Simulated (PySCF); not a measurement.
# One shape, several levels: C4H11N (butylamine)

Wanted: a comparison of 6 runs (B2PLYP/6-31G*, B3LYP/6-31G*, BLYP/6-31G*, CAM-B3LYP/6-31G*, PBE/6-31G*, wB97X/6-31G*) of C4H11N (butylamine). The job is set up through a Python script.

The results are computed with PySCF 2.14.0.

1 further run of the same task is left out (set aside as unsound or not needed).

## (1) Starting point

The species is C4H11N (16 atoms), meant as a singlet with charge 0. As SMILES, `CCCCN`. Geometry: relaxed at PBE0-D4/def2-TZVP. This is one conformer, not always the lowest.

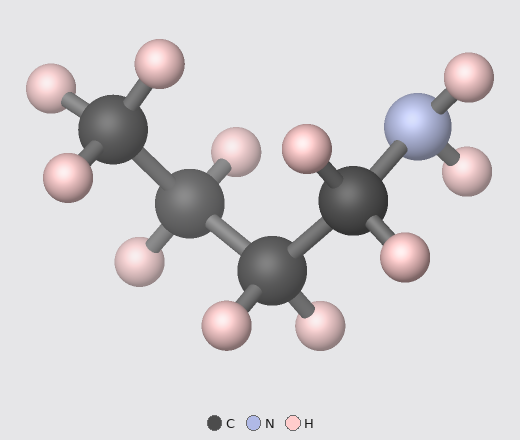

The structure, seen from a chosen angle (carbon dark grey, nitrogen light blue, hydrogen pink).

## (2) A single-point energy at B2PLYP/6-31G(d) (spherical functions) (run 1)

Contents of input.py:

```python
# CCCCN
from pyscf import gto, dft, mp

molecule = gto.M(
    atom='''
C     -2.363103     0.127745     2.728953
C     -1.655400     1.616283     0.377945
C     -0.720364    -0.024755    -1.795240
C      1.667305    -1.520096    -1.230779
N      3.730319     0.147966    -0.505880
H     -0.716584    -0.797842     3.561567
H     -3.762823    -1.333958     2.301308
H     -3.168882     1.361170     4.175161
H     -0.192374     2.993704     0.857936
H     -3.297194     2.693805    -0.274199
H     -0.375489     1.173520    -3.452341
H     -2.204743    -1.358146    -2.353087
H      1.319218    -2.812479     0.345820
H      2.100809    -2.714214    -2.879187
H      5.290099    -0.856991    -0.045920
H      4.210877     1.285959    -1.969095
''',
    spin=0,
    basis='6-31g*',
    max_memory=1860,
    charge=0,
    verbose=4,
    unit='bohr',
)

calc0 = dft.RKS(molecule, xc='0.53*HF + 0.47*B88, 0.73*LYP')
calc0.grids.level = 5
calc0.conv_tol = 1e-10
calc0.kernel()
if not calc0.converged:
    calc0 = calc0.newton().run(calc0.mo_coeff, calc0.mo_occ)

pt = mp.MP2(calc0, frozen=5).run()
etot = calc0.e_tot + 0.27 * pt.e_corr
print('PT2 part  %.8f' % (0.27 * pt.e_corr))
print(f'total energy: {etot:.8f} hartree')
```

Launch:

```
$ OMP_NUM_THREADS=1 python input.py
```

The program printed:

```text
PySCF version 2.14.0

[... 86 lines left out ...]
converged SCF energy = -213.284736437614
[... 1 line left out ...]
******** <class 'pyscf.mp.mp2.RMP2'> ********
nocc = 16, nmo = 87
frozen orbitals 5
E(RMP2) = -214.116456204238  E_corr = -0.831719766623856
E(SCS-RMP2) = -214.111158978423  E_corr = -0.8264225408092
E_corr(same-spin) = -0.198047514391648
E_corr(oppo-spin) = -0.633672252232209
PT2 part  -0.22456434
total energy: -213.50930077 hartree
```

Wall time 30 s (1 thread of Arm Neoverse V2, shared host); peak memory 0.48 GiB.

## (3) The energy at B3LYP/6-31G(d) (spherical functions) (run 2)

Contents of run.py:

```python
from pyscf import gto, dft

mol = gto.M(
    atom='''
C       -1.250500       0.067600       1.444100
C       -0.876000       0.855300       0.200000
C       -0.381200      -0.013100      -0.950000
C        0.882300      -0.804400      -0.651300
N        1.974000       0.078300      -0.267700
H       -0.379200      -0.422200       1.884700
H       -1.991200      -0.705900       1.217800
H       -1.676900       0.720300       2.209400
H       -0.101800       1.584200       0.454000
H       -1.744800       1.425500      -0.145100
H       -0.198700       0.621000      -1.826900
H       -1.166700      -0.718700      -1.245200
H        0.698100      -1.488300       0.183000
H        1.111700      -1.436300      -1.523600
H        2.799400      -0.453500      -0.024300
H        2.228300       0.680500      -1.042000
''',
    basis='6-31g*',
    verbose=3,
    max_memory=1860,
    spin=0,
)

ks = dft.RKS(mol)
ks.xc = 'b3lyp'
ks.grids.level = 5
ks.conv_tol = 1e-10
ks.kernel()
if not ks.converged:
    ks = ks.newton().run(ks.mo_coeff, ks.mo_occ)

energy = ks.e_tot
print('E(%s) = %.9f' % ('B3LYP', energy))
```

Launch:

```
$ OMP_NUM_THREADS=1 python run.py
```

The program printed:

```text
converged SCF energy = -213.791760373748
E(B3LYP) = -213.791760374
```

Wall time 30 s (1 thread of Arm Neoverse V2, shared host); peak memory 0.48 GiB.

Runs 3 to 5 aren't shown in full; the table further down has their settings and results.

## (4) The energy at wB97X/6-31G(d) (spherical functions) (run 6)

Contents of calc.py:

```python
from pyscf import gto, dft

system = gto.M(
    atom=[
    ('C', (-1.250500, 0.067600, 1.444100)),
    ('C', (-0.876000, 0.855300, 0.200000)),
    ('C', (-0.381200, -0.013100, -0.950000)),
    ('C', (0.882300, -0.804400, -0.651300)),
    ('N', (1.974000, 0.078300, -0.267700)),
    ('H', (-0.379200, -0.422200, 1.884700)),
    ('H', (-1.991200, -0.705900, 1.217800)),
    ('H', (-1.676900, 0.720300, 2.209400)),
    ('H', (-0.101800, 1.584200, 0.454000)),
    ('H', (-1.744800, 1.425500, -0.145100)),
    ('H', (-0.198700, 0.621000, -1.826900)),
    ('H', (-1.166700, -0.718700, -1.245200)),
    ('H', (0.698100, -1.488300, 0.183000)),
    ('H', (1.111700, -1.436300, -1.523600)),
    ('H', (2.799400, -0.453500, -0.024300)),
    ('H', (2.228300, 0.680500, -1.042000)),
],
    max_memory=1860,
    verbose=3,
    basis='6-31g*',
)

mf = dft.RKS(system)
mf.xc = 'wb97x'
mf.grids.level = 5
mf.conv_tol = 1e-10
mf.kernel()
if not mf.converged:
    mf = mf.newton().run(mf.mo_coeff, mf.mo_occ)

etot = mf.e_tot
print(f'total energy: {etot:.8f} hartree')
```

Launch:

```
$ OMP_NUM_THREADS=1 python calc.py
```

The program printed:

```text
converged SCF energy = -213.736053810249
total energy: -213.73605381 hartree
```

Run time: 47 s. Hardware: 1 thread of Arm Neoverse V2, shared host; peak memory 0.48 GiB.

## (5) All runs side by side

| run | level | frozen core orbitals | energy (Eh) | dipole moment (D) | HOMO energy (eV) | LUMO energy (eV) | wall time |
| --- | --- | --- | --- | --- | --- | --- | --- |
| 1 | B2PLYP/6-31G* (spherical functions) | 5 | -213.509301 | 1.40 | -7.91 | 3.72 | 30 s |
| 2 | B3LYP/6-31G* (spherical functions) | – | -213.791760 | 1.36 | -6.15 | 2.18 | 30 s |
| 3 | BLYP/6-31G* (spherical functions) | – | -213.648050 | 1.32 | -4.70 | 1.56 | 29 s |
| 4 | CAM-B3LYP/6-31G* (spherical functions) | – | -213.660819 | 1.38 | -7.87 | 3.53 | 44 s |
| 5 | PBE/6-31G* (spherical functions) | – | -213.482217 | 1.35 | -4.83 | 1.57 | 29 s |
| 6 | wB97X/6-31G* (spherical functions) | – | -213.736054 | 1.40 | -8.96 | 4.75 | 47 s |

## (6) Outcome

```
            quantity          value
 run 6: total energy  -213.73605 Eh
run 6: dipole moment         1.40 D
  run 6: HOMO energy       -8.96 eV
  run 6: LUMO energy        4.75 eV
run 6: HOMO–LUMO gap       13.70 eV
```

In words: The dipole moment (its size) runs from 1.32 D (BLYP/6-31G*) to 1.40 D (wB97X/6-31G*). The HOMO–LUMO gap runs from 6.26 eV (BLYP/6-31G*) to 13.70 eV (wB97X/6-31G*). Totals of different functionals can't be ranked against each other. All runs together took 3.5 min, the longest 47 s.
